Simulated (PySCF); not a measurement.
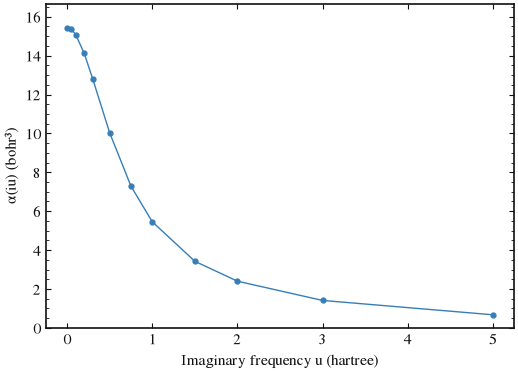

Dipole polarisability at imaginary frequency of Rn²⁺ ([Xe] 4f¹⁴ 5d¹⁰ 6s² 6p⁴). Coupled response at the PW91 level; PySCF, def2-TZVPPD with a 60-electron core potential, unrestricted single determinants, no spin-orbit coupling.

Describe the response.

Answer. The static dipole polarisability is 15.4 bohr³; α(iu) falls to half of it near u = 0.70 hartree. The Casimir–Polder integral gives C₆ = 132 hartree bohr⁶ for two such species.

Limits of the model: close to jj coupling, the high-spin determinant is a model state.
